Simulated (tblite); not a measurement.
Dissociation calculation, with input and output: C₂H₂Cl₂HfO

The run: dissociation calculation of C₂H₂Cl₂HfO. Method and program: GFN1-xTB, U-SCC (tblite 0.8.0).

The geometry comes from this level: GFN2-xTB.

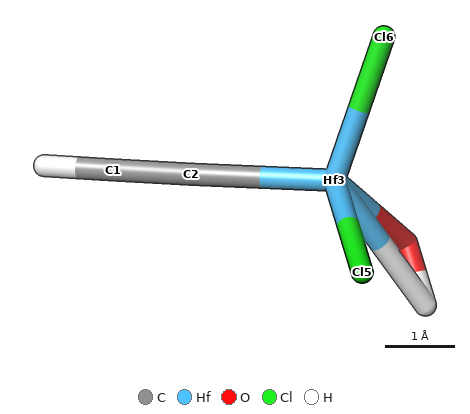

Fig. 1: The structure as given in the input (stick view, seen at a tilt; atoms are numbered from 1 in the order of the input). Sticks mark near contacts.

## The input (script.py)
```python
import json
import numpy as np
from tblite.interface import Calculator

symbols = ["C", "C", "Hf", "O", "Cl", "Cl", "H", "H"]
numbers = np.array([6, 6, 72, 8, 17, 17, 1, 1])
positions = np.array([  # bohr
    [4.699087, -1.048704, 0.804305],
    [2.567798, -0.305644, 0.454385],
    [-1.348320, 0.921279, -0.015288],
    [-3.605295, -1.774925, 0.281513],
    [-2.405300, 2.155535, -4.033299],
    [-2.130043, 4.252734, 2.601832],
    [6.575926, -1.664301, 1.097742],
    [-4.353853, -2.535975, -1.191170],
])

def run(atoms, charge, uhf):
    tb = Calculator("GFN1-xTB", numbers[atoms], positions[atoms], charge=charge, uhf=uhf)
    tb.set("verbosity", 0)
    tb.add("spin-polarization", 1.0)
    return tb.singlepoint()

result = run(list(range(len(numbers))), 0, 0)
a, b = [0, 1, 2, 3, 5, 6, 7], [4]  # atoms on either side of the bond
channels = [[0, 1, 0, 1], [1, 0, -1, 0], [-1, 0, 1, 0]]  # charge and unpaired electrons of a, then of b
print(f"whole molecule: E = {result.get('energy'):.8f} Eh")
print("fragment a:", " ".join(symbols[i] for i in a), "  fragment b:", " ".join(symbols[i] for i in b))
de = []
for qa, na, qb, nb in channels:
    ea, eb = run(a, qa, na).get("energy"), run(b, qb, nb).get("energy")
    de.append(float(ea + eb - result.get("energy")))
    print(f"a({qa:+d}, {na}) + b({qb:+d}, {nb}): E(a) = {ea:.6f}, E(b) = {eb:.6f} Eh, snapping energy {de[-1] * 27.211386:.3f} eV")
out = {k: np.asarray(result.get(k)).tolist() for k in ("energy", "gradient", "charges", "dipole", "orbital-energies", "orbital-occupations")}
out.update(symbols=symbols, positions=(positions * 0.529177210903).tolist(), snap=de)
json.dump(out, open("results.json", "w"))
```

Launch command:
```bash
python script.py
```

## Log
```
whole molecule: E = -19.74186579 Eh
fragment a: C C Hf O Cl H H   fragment b: Cl
a(+0, 1) + b(+0, 1): E(a) = -15.360302, E(b) = -4.174379 Eh, snapping energy 5.638 eV
a(+1, 0) + b(-1, 0): E(a) = -14.925792, E(b) = -4.527948 Eh, snapping energy 7.840 eV
a(-1, 0) + b(+1, 0): E(a) = -15.539260, E(b) = -3.517974 Eh, snapping energy 18.630 eV
```

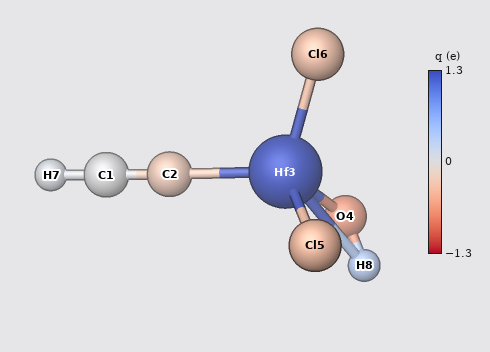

Fig. 2: Mulliken charges, as the colour of each atom (ball-and-stick view, seen at a tilt; atoms are numbered from 1 in the order of the input). By element: C −0.28 to 0.00, Hf +1.24, O −0.69, Cl −0.36 to −0.34 and H +0.06 to +0.38 e.

## Key numbers

| quantity | value |
| --- | --- |
| outcome | converged |
| total energy | −19.741866 hartree |
| basis functions | 43 |
| largest force | 0.473 eV/Å |
| HOMO | −12.78 eV |
| LUMO | −9.39 eV |
| dipole moment | 2.89 D |
| hardware | 1 thread of Intel Xeon @ 2.50GHz (Skylake/Cascade Lake), 189 GiB of memory available, shared host |
| peak memory | 0.069 GiB |

The tblite run behind this (8 atoms in its input) took 0.48 s of wall time on one thread of Intel Xeon at 2.5 GHz (Skylake/Cascade Lake). The machine was shared with other jobs, which can slow a run.
